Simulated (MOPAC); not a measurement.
CH$_{4}$GeS: saddle-point search

- system: CH$_{4}$GeS
- method: PM6-DH+, closed shell, dispersion DH+ (MOPAC 23.2.5)

The geometry was optimised with PM6-DH+.

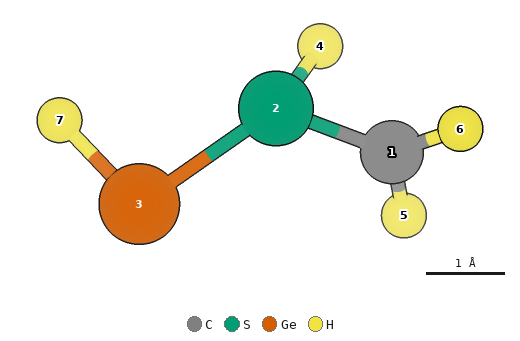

The input geometry (ball-and-stick view, seen at a tilt; atoms are numbered from 1 in the order of the input). Sticks mark near contacts. Bond lengths as drawn: C–H 1.06 to 1.07 Å, C–S 1.67 Å, Ge–H 1.54 Å, Ge–S 2.18 Å and H–S 1.43 Å.

**Input (job.mop)**
```
PM6-DH+ CYCLES=150 TS GNORM=0.1 THREADS=1 AUX(PRECISION=6)
job CH4GeS

C -0.797727 1 0.746571 1 0.164873 1
S 0.421834 1 -0.098395 1 0.927707 1
Ge 1.961850 1 -1.106851 1 -0.234578 1
H -0.857340 1 -0.653898 1 1.220799 1
H -1.059135 1 0.623417 1 -0.858790 1
H -1.248402 1 1.603990 1 0.612287 1
H 2.208980 1 -2.329339 1 0.661626 1
```

Run on 1 thread of Arm Neoverse N1, 90 GiB of memory available, shared host.

Command:
```bash
mopac job.mop
```

**The program's output**
```
MOPAC v23.2.5
PM6-DH+ CALCULATION RESULTS

 *  PM6-DH+    - CORRECT DISPERSION AND HYDROGEN BOND TERMS USING PM6-DH+
 *  TS         - USE EF ROUTINE FOR TS SEARCH
 *  THREADS=1  - MULTI-THREADING NOT USED
 *  CYCLES=    - DO A MAXIMUM OF 150 STEPS
 *  GNORM      - EXIT WHEN GRADIENT NORM DROPS BELOW 0.100
 *  AUX        - OUTPUT AUXILIARY INFORMATION
PM6-DH+ CYCLES=150 TS GNORM=0.1 THREADS=1 AUX(PRECISION=6)
 job CH4GeS

   ATOM   CHEMICAL          X               Y               Z
  NUMBER   SYMBOL      (ANGSTROMS)     (ANGSTROMS)     (ANGSTROMS)

     1       C         -0.79772700  *   0.74657100  *   0.16487300  *
     2       S          0.42183400  *  -0.09839500  *   0.92770700  *
     3      Ge          1.96185000  *  -1.10685100  *  -0.23457800  *
     4       H         -0.85734000  *  -0.65389800  *   1.22079900  *
     5       H         -1.05913500  *   0.62341700  *  -0.85879000  *
     6       H         -1.24840200  *   1.60399000  *   0.61228700  *
     7       H          2.20898000  *  -2.32933900  *   0.66162600  *

          CARTESIAN COORDINATES

    NO.       ATOM           X           Y           Z

     1         C         -0.7977      0.7466      0.1649
     2         S          0.4218     -0.0984      0.9277
     3        Ge          1.9619     -1.1069     -0.2346
     4         H         -0.8573     -0.6539      1.2208
     5         H         -1.0591      0.6234     -0.8588
     6         H         -1.2484      1.6040      0.6123
     7         H          2.2090     -2.3293      0.6616

 "Third-Generation Hydrogen-Bonding Corrections for Semiempirical QM Methods and Force Fields"

           Empirical Formula: C H4 S Ge  =     7 atoms

      MOLECULAR POINT GROUP   :   C1

      RHF CALCULATION, NO. OF DOUBLY OCCUPIED LEVELS = 9

          Transition state refinement using EF

          *********************************************
          *                                           *
          *                 WARNING                   *
          *                                           *
          *********************************************

          Dispersion parameters missing for Germanium

          *********************************************
          *                                           *
          *              END OF WARNING               *
          *                                           *
          *********************************************

          HESSIAN CALCULATED NUMERICALLY

 CYCLE:     1 TIME:   0.059 TIME LEFT:  2.00D  GRAD.:    19.730 HEAT:  105.5102
 CYCLE:     2 TIME:   0.008 TIME LEFT:  2.00D  GRAD.:     9.045 HEAT:  105.7223
 CYCLE:     3 TIME:   0.004 TIME LEFT:  2.00D  GRAD.:     7.076 HEAT:  105.2877
 CYCLE:     4 TIME:   0.004 TIME LEFT:  2.00D  GRAD.:    11.592 HEAT:  104.5850
 CYCLE:     5 TIME:   0.004 TIME LEFT:  2.00D  GRAD.:    21.259 HEAT:  104.1659
 CYCLE:     6 TIME:   0.004 TIME LEFT:  2.00D  GRAD.:     4.911 HEAT:  103.9085
 CYCLE:     7 TIME:   0.004 TIME LEFT:  2.00D  GRAD.:     5.063 HEAT:  103.8709
 CYCLE:     8 TIME:   0.000 TIME LEFT:  2.00D  GRAD.:     9.501 HEAT:  103.7794
 CYCLE:     9 TIME:   0.008 TIME LEFT:  2.00D  GRAD.:     8.854 HEAT:  103.7145
 CYCLE:    10 TIME:   0.004 TIME LEFT:  2.00D  GRAD.:     9.484 HEAT:  103.6542
 CYCLE:    11 TIME:   0.004 TIME LEFT:  2.00D  GRAD.:    10.484 HEAT:  103.6447
 CYCLE:    12 TIME:   0.004 TIME LEFT:  2.00D  GRAD.:     7.139 HEAT:  103.6150
 CYCLE:    13 TIME:   0.000 TIME LEFT:  2.00D  GRAD.:     2.747 HEAT:  103.5930
 CYCLE:    14 TIME:   0.004 TIME LEFT:  2.00D  GRAD.:     1.560 HEAT:  103.5866
 CYCLE:    15 TIME:   0.004 TIME LEFT:  2.00D  GRAD.:     2.087 HEAT:  103.5813
 CYCLE:    16 TIME:   0.004 TIME LEFT:  2.00D  GRAD.:     1.787 HEAT:  103.5775
 CYCLE:    17 TIME:   0.004 TIME LEFT:  2.00D  GRAD.:     1.437 HEAT:  103.5741
 CYCLE:    18 TIME:   0.000 TIME LEFT:  2.00D  GRAD.:     0.909 HEAT:  103.5704
 CYCLE:    19 TIME:   0.008 TIME LEFT:  2.00D  GRAD.:     2.426 HEAT:  103.5687
 CYCLE:    20 TIME:   0.004 TIME LEFT:  2.00D  GRAD.:     1.387 HEAT:  103.5657
 CYCLE:    21 TIME:   0.004 TIME LEFT:  2.00D  GRAD.:     2.622 HEAT:  103.5681
 CYCLE:    22 TIME:   0.004 TIME LEFT:  2.00D  GRAD.:     1.974 HEAT:  103.5681
 CYCLE:    23 TIME:   0.004 TIME LEFT:  2.00D  GRAD.:     1.463 HEAT:  103.5660
 CYCLE:    24 TIME:   0.004 TIME LEFT:  2.00D  GRAD.:     0.960 HEAT:  103.5655
 CYCLE:    25 TIME:   0.000 TIME LEFT:  2.00D  GRAD.:     0.316 HEAT:  103.5649
 CYCLE:    26 TIME:   0.004 TIME LEFT:  2.00D  GRAD.:     0.908 HEAT:  103.5653
 CYCLE:    27 TIME:   0.004 TIME LEFT:  2.00D  GRAD.:     0.504 HEAT:  103.5652
 CYCLE:    28 TIME:   0.004 TIME LEFT:  2.00D  GRAD.:     2.907 HEAT:  103.5702
 CYCLE:    29 TIME:   0.004 TIME LEFT:  2.00D  GRAD.:     0.182 HEAT:  103.5648
 CYCLE:    30 TIME:   0.000 TIME LEFT:  2.00D  GRAD.:     0.132 HEAT:  103.5648
 CYCLE:    31 TIME:   0.004 TIME LEFT:  2.00D  GRAD.:     0.075 HEAT:  103.5647

     GRADIENT =  0.07537 IS LESS THAN CUTOFF =  0.10000

 -------------------------------------------------------------------------------
 PM6-DH+ CYCLES=150 TS GNORM=0.1 THREADS=1 AUX(PRECISION=6)
 job CH4GeS

     GEOMETRY OPTIMISED USING EIGENVECTOR FOLLOWING (TS).
     SCF FIELD WAS ACHIEVED

                              PM6-DH+ CALCULATION

          FINAL HEAT OF FORMATION =        103.56473 KCAL/MOL =     433.31481 KJ/MOL

          COSMO AREA              =        119.34 SQUARE ANGSTROMS
          COSMO VOLUME            =        108.48 CUBIC ANGSTROMS

          GRADIENT NORM           =          0.07537          =       0.02849 PER ATOM
          IONIZATION POTENTIAL    =          7.492185 EV
          HOMO LUMO ENERGIES (EV) =         -7.492 -1.598
          NO. OF FILLED LEVELS    =          9
          MOLECULAR WEIGHT        =        120.6926         POINT GROUP:  Cs

          MOLECULAR DIMENSIONS (Angstroms)

            Atom       Atom       Distance
            H     7    H     6     5.15841
            H     4   Ge     3     2.62668
            H     7    H     5     1.73492

          SCF CALCULATIONS        =         57

          WALL-CLOCK TIME         =      0.180 SECONDS
          COMPUTATION TIME        =      0.174 SECONDS

   ATOM   CHEMICAL          X               Y               Z
  NUMBER   SYMBOL      (ANGSTROMS)     (ANGSTROMS)     (ANGSTROMS)

     1       C         -0.84625009  *   0.84246072  *   0.24915740  *
     2       S          0.24931836  *  -0.35001739  *   0.66352731  *
     3      Ge          2.06515836  *  -1.07620777  *  -0.17518830  *
     4       H         -0.86093877  *  -0.29189158  *   1.56248133  *
     5       H         -1.58801853  *   0.70143059  *  -0.51072750  *
     6       H         -0.68972009  *   1.87386261  *   0.49326210  *
     7       H          2.44653204  *  -2.21117456  *   0.78589026  *

                             CARTESIAN COORDINATES

   1    C       -0.846250089     0.842460717     0.249157398
   2    S        0.249318359    -0.350017386     0.663527312
   3   Ge        2.065158362    -1.076207773    -0.175188298
   4    H       -0.860938767    -0.291891578     1.562481334
   5    H       -1.588018527     0.701430592    -0.510727505
   6    H       -0.689720093     1.873862614     0.493262103
   7    H        2.446532040    -2.211174558     0.785890262

           Empirical Formula: C H4 S Ge  =     7 atoms

      MOLECULAR POINT GROUP   :   Cs

                  EIGENVALUES
 -30.75168 -21.43409 -17.03765 -14.16706 -13.63775 -12.45125  -9.18596  -9.00235
  -7.49219  -1.59752  -0.55615   1.39012   2.68124   3.32984   3.79124   4.65294
   4.84281   4.88042   5.68134   6.60397   7.12830

              NET ATOMIC CHARGES AND DIPOLE CONTRIBUTIONS

  ATOM NO.   TYPE          CHARGE      No. of ELECS.   s-Pop       p-Pop       d-Pop
    1          C          -0.693640        4.6936     1.16289     3.53075
    2          S          -0.060610        6.0606     1.81146     3.98255     0.26660
    3         Ge           0.035598        3.9644     1.67495     2.28945
    4          H           0.355466        0.6445     0.64453
    5          H           0.172839        0.8272     0.82716
    6          H           0.173257        0.8267     0.82674
    7          H           0.017090        0.9829     0.98291
 DIPOLE           X         Y         Z       TOTAL
 POINT-CHG.    -0.061    -1.427     1.666     2.194
 HYBRID        -0.813    -0.126     0.867     1.195
 SUM           -0.874    -1.553     2.532     3.096

          ATOMIC ORBITAL ELECTRON POPULATIONS

     Atom    s        px        py        pz      x^2-y^2     xz        z^2       yz        xy
    1  C   1.16289   1.01009   1.16207   1.35860
    2  S   1.81146   1.25034   1.35926   1.37295   0.05117   0.03803   0.05218   0.02062   0.10459
    3 Ge   1.67495   0.64164   0.70453   0.94328
    4  H   0.64453
    5  H   0.82716
    6  H   0.82674
    7  H   0.98291

 *                    *
 * JOB ENDED NORMALLY *
 *                    *

 TOTAL JOB TIME:             0.18 SECONDS

 == MOPAC DONE ==
```

**Trajectory as extended XYZ (Å, eV, eV/Å), 15 of the 31 frames kept, from step=0 to step=30**
```
7
Properties=species:S:1:pos:R:3:forces:R:3 step=0 energy=4.57536
C    -0.7977    0.7466    0.1649    0.0549   0.2785  -0.1507
S     0.4218   -0.0984    0.9277   -0.4385  -0.1160  -0.1350
Ge    1.9619   -1.1069   -0.2346    0.0247   0.1247   0.1180
H    -0.8573   -0.6539    1.2208    0.3182  -0.3722   0.2873
H    -1.0591    0.6234   -0.8588   -0.0823  -0.0023  -0.0563
H    -1.2484    1.6040    0.6123    0.1176   0.1492  -0.0472
H     2.2090   -2.3293    0.6626    0.0054  -0.0619  -0.0161
7
Properties=species:S:1:pos:R:3:forces:R:3 step=2 energy=4.56571
C    -0.8160    0.7480    0.1773   -0.0359   0.1081  -0.0049
S     0.4187   -0.1197    0.9156   -0.1277  -0.1084  -0.0517
Ge    1.9736   -1.1024   -0.2307    0.0830   0.0622   0.0485
H    -0.9007   -0.6124    1.2153    0.0071  -0.0159   0.0387
H    -1.1193    0.5956   -0.8365   -0.0746  -0.0106   0.0709
H    -1.1760    1.6705    0.5913    0.1290  -0.0237  -0.0821
H     2.2208   -2.3323    0.6585    0.0191  -0.0117  -0.0193
7
Properties=species:S:1:pos:R:3:forces:R:3 step=4 energy=4.51706
C    -0.8475    0.7971    0.2099   -0.2233   0.0838   0.0349
S     0.3574   -0.2050    0.8193   -0.3099  -0.1186   0.0680
Ge    2.0275   -1.0972   -0.2059   -0.0001   0.0662  -0.0009
H    -0.9732   -0.4914    1.3514    0.2749   0.2740  -0.2730
H    -1.3801    0.5825   -0.7107    0.1931   0.1234   0.3726
H    -0.9536    1.8272    0.5475    0.0857  -0.4508  -0.2110
H     2.3291   -2.3296    0.6605   -0.0203   0.0220   0.0093
7
Properties=species:S:1:pos:R:3:forces:R:3 step=6 energy=4.50427
C    -0.8494    0.8118    0.2224   -0.0127   0.0219   0.0209
S     0.3386   -0.2276    0.7894   -0.0550  -0.0174  -0.0294
Ge    2.0300   -1.1031   -0.2061    0.0431   0.0361   0.0736
H    -0.9566   -0.4868    1.3538    0.0156   0.0577  -0.0036
H    -1.4105    0.6354   -0.6725    0.0131  -0.0216   0.0464
H    -0.9154    1.8322    0.5569    0.0611  -0.1125  -0.0430
H     2.3960   -2.2645    0.7373   -0.0651   0.0357  -0.0650
7
Properties=species:S:1:pos:R:3:forces:R:3 step=9 energy=4.49487
C    -0.8460    0.8226    0.2303   -0.0914  -0.2586  -0.0220
S     0.3135   -0.2686    0.7489   -0.1419  -0.0081   0.0719
Ge    2.0436   -1.0893   -0.1925    0.0633   0.0076  -0.0205
H    -0.9464   -0.4162    1.4337    0.1014   0.0959  -0.1057
H    -1.4852    0.6332   -0.6109    0.0459   0.0094   0.0430
H    -0.8304    1.8483    0.5155    0.0369   0.1602   0.0398
H     2.3899   -2.2722    0.7233   -0.0142  -0.0063  -0.0065
7
Properties=species:S:1:pos:R:3:forces:R:3 step=11 energy=4.49317
C    -0.8470    0.8243    0.2322   -0.1227  -0.1368  -0.1130
S     0.3018   -0.2820    0.7385    0.0358   0.0114  -0.0615
Ge    2.0508   -1.0835   -0.1878    0.0015  -0.0123   0.0075
H    -0.9291   -0.3914    1.4577   -0.0526   0.0111   0.0250
H    -1.5173    0.6320   -0.5894    0.1250   0.0318   0.1270
H    -0.7956    1.8582    0.4938    0.0097   0.0840   0.0182
H     2.3785   -2.2850    0.7116    0.0034   0.0109  -0.0031
7
Properties=species:S:1:pos:R:3:forces:R:3 step=13 energy=4.49194
C    -0.8500    0.8264    0.2359   -0.0034   0.0428  -0.0167
S     0.2931   -0.2922    0.7222    0.0060  -0.0162  -0.0161
Ge    2.0544   -1.0826   -0.1843   -0.0020  -0.0079  -0.0027
H    -0.9177   -0.3787    1.4780   -0.0096  -0.0077   0.0216
H    -1.5339    0.6448   -0.5686    0.0191   0.0033   0.0119
H    -0.7717    1.8651    0.4912   -0.0145  -0.0202  -0.0015
H     2.3886   -2.2758    0.7226    0.0044   0.0058   0.0034
7
Properties=species:S:1:pos:R:3:forces:R:3 step=15 energy=4.49155
C    -0.8499    0.8321    0.2400   -0.0009  -0.0339   0.0252
S     0.2838   -0.3055    0.7074   -0.0328  -0.0079   0.0114
Ge    2.0575   -1.0826   -0.1830    0.0059  -0.0030  -0.0013
H    -0.9125   -0.3611    1.4950    0.0258   0.0306  -0.0284
H    -1.5491    0.6599   -0.5522    0.0050  -0.0031  -0.0128
H    -0.7540    1.8682    0.4939   -0.0014   0.0137   0.0092
H     2.4068   -2.2557    0.7446   -0.0015   0.0036  -0.0034
7
Properties=species:S:1:pos:R:3:forces:R:3 step=17 energy=4.49124
C    -0.8491    0.8372    0.2445   -0.0049  -0.0091   0.0105
S     0.2697   -0.3232    0.6884   -0.0115  -0.0079   0.0077
Ge    2.0611   -1.0809   -0.1798   -0.0042   0.0067   0.0016
H    -0.8939   -0.3349    1.5223    0.0197   0.0159  -0.0155
H    -1.5672    0.6778   -0.5339    0.0050  -0.0016  -0.0077
H    -0.7281    1.8722    0.4944   -0.0003  -0.0026   0.0046
H     2.4264   -2.2361    0.7633   -0.0038  -0.0013  -0.0012
7
Properties=species:S:1:pos:R:3:forces:R:3 step=19 energy=4.49103
C    -0.8462    0.8425    0.2491   -0.0087   0.0355  -0.0129
S     0.2493   -0.3493    0.6638    0.0032  -0.0032  -0.0017
Ge    2.0649   -1.0766   -0.1753   -0.0033  -0.0002   0.0066
H    -0.8618   -0.2945    1.5613    0.0056  -0.0058   0.0063
H    -1.5884    0.7013   -0.5114    0.0164   0.0055   0.0144
H    -0.6893    1.8752    0.4938   -0.0086  -0.0350  -0.0091
H     2.4491   -2.2107    0.7862   -0.0046   0.0031  -0.0036
7
Properties=species:S:1:pos:R:3:forces:R:3 step=21 energy=4.49114
C    -0.8425    0.8484    0.2538    0.0011  -0.0146   0.0071
S     0.2292   -0.3756    0.6415   -0.0414   0.0185   0.0323
Ge    2.0686   -1.0723   -0.1716    0.0063  -0.0053   0.0075
H    -0.8325   -0.2547    1.5955    0.0324   0.0072  -0.0438
H    -1.6064    0.7246   -0.4879    0.0082   0.0045   0.0110
H    -0.6529    1.8762    0.4912    0.0015  -0.0189  -0.0045
H     2.4704   -2.1832    0.8103   -0.0082   0.0086  -0.0097
7
Properties=species:S:1:pos:R:3:forces:R:3 step=24 energy=4.49100
C    -0.8444    0.8435    0.2498   -0.0031   0.0044  -0.0016
S     0.2451   -0.3557    0.6599    0.0057   0.0018  -0.0039
Ge    2.0652   -1.0750   -0.1746    0.0038  -0.0017   0.0017
H    -0.8561   -0.2852    1.5684   -0.0026  -0.0010   0.0065
H    -1.5904    0.7057   -0.5065   -0.0020   0.0019  -0.0022
H    -0.6808    1.8744    0.4917   -0.0003  -0.0042   0.0007
H     2.4528   -2.2046    0.7903   -0.0015  -0.0013  -0.0012
7
Properties=species:S:1:pos:R:3:forces:R:3 step=26 energy=4.49101
C    -0.8454    0.8424    0.2488   -0.0022   0.0071  -0.0012
S     0.2498   -0.3495    0.6652    0.0069   0.0043  -0.0063
Ge    2.0644   -1.0761   -0.1755    0.0029  -0.0041   0.0052
H    -0.8630   -0.2946    1.5602   -0.0034  -0.0016   0.0092
H    -1.5859    0.6998   -0.5120   -0.0015   0.0034  -0.0026
H    -0.6903    1.8745    0.4924   -0.0005  -0.0110  -0.0004
H     2.4474   -2.2113    0.7851   -0.0023   0.0018  -0.0039
7
Properties=species:S:1:pos:R:3:forces:R:3 step=28 energy=4.49100
C    -0.8466    0.8421    0.2490    0.0000   0.0025   0.0027
S     0.2504   -0.3486    0.6644   -0.0027  -0.0025   0.0006
Ge    2.0650   -1.0766   -0.1754    0.0003   0.0023  -0.0022
H    -0.8624   -0.2939    1.5606    0.0019   0.0015  -0.0015
H    -1.5875    0.7008   -0.5117    0.0020  -0.0015  -0.0011
H    -0.6916    1.8736    0.4940   -0.0014   0.0001   0.0002
H     2.4458   -2.2120    0.7852   -0.0002  -0.0024   0.0013
7
Properties=species:S:1:pos:R:3:forces:R:3 step=30 energy=4.49099
C    -0.8462    0.8425    0.2492    0.0003  -0.0001   0.0012
S     0.2493   -0.3500    0.6635    0.0008  -0.0009  -0.0014
Ge    2.0652   -1.0762   -0.1752   -0.0003   0.0005   0.0001
H    -0.8609   -0.2919    1.5625    0.0000   0.0009   0.0004
H    -1.5880    0.7014   -0.5107    0.0003  -0.0001  -0.0014
H    -0.6897    1.8739    0.4933   -0.0005   0.0005   0.0010
H     2.4465   -2.2112    0.7859   -0.0004  -0.0008   0.0001
```

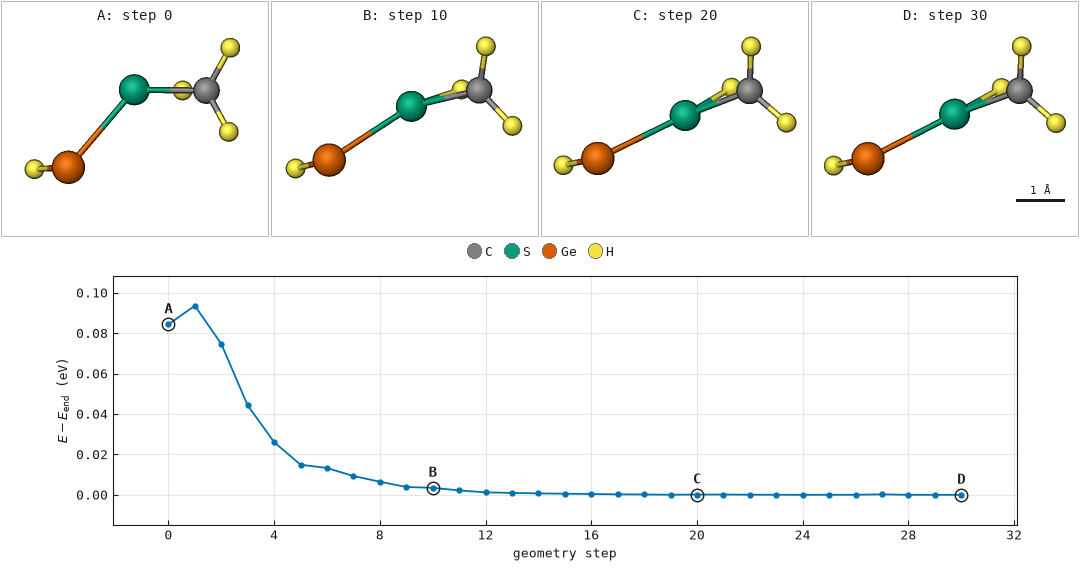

Frames of the saddle-point search (ball-and-stick view, seen at a tilt) above the curves, on which the letters mark them (steps are counted from 0).

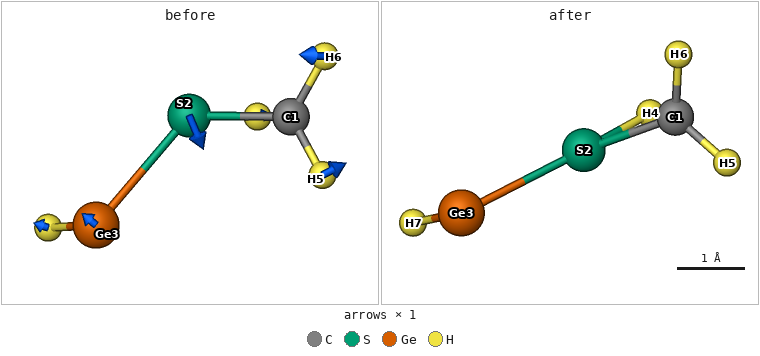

Before (left) and after (right) the saddle-point search, at one scale (ball-and-stick view, seen at a tilt). The blue arrows give the displacements, at true length. Over 30 geometry steps the energy falls by 0.084 eV. Largest force component: 0.44 eV/Å at the start, 0.0014 eV/Å at the end. The atom that moves furthest after the best rigid fit is S2 (0.58 Å). By element the largest moves are S 0.58 Å, H 0.46 Å, Ge 0.29 Å, C 0.07 Å. Distances before and after: S2–Ge3 2.177 → 2.128 Å, C1–H5 1.064 → 1.071 Å, S2–H4 1.425 → 1.430 Å, C1–H6 1.067 → 1.071 Å. Among the angles that change: Ge3–S2–H4 124.3° → 157.6°, C1–S2–Ge3 120.5° → 134.8°, S2–Ge3–H7 99.8° → 102.6°. (Atoms are counted from 1 in the order of the input.)

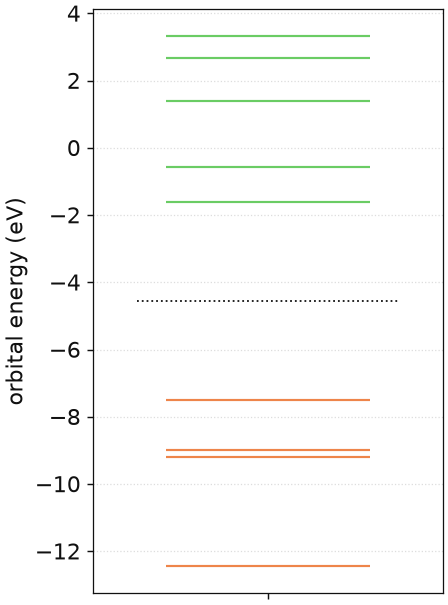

Orbital energies near the frontier; the dotted line parts filled from empty levels, and levels within 0.02 eV of each other stand side by side. Highest filled −7.49 eV, lowest empty −1.60 eV, 5.89 eV apart.

**Key numbers**

| quantity | value |
| --- | --- |
| outcome | converged |
| heat of formation | 103.56 kcal/mol |
| basis functions | 21 |
| largest force | 0.002 eV/Å |
| HOMO | −7.49 eV |
| LUMO | −1.60 eV |
| dipole moment | 3.10 D |
| peak memory | 0.12 GiB |

**Remarks**

MOPAC's energies along a path are heats of formation.
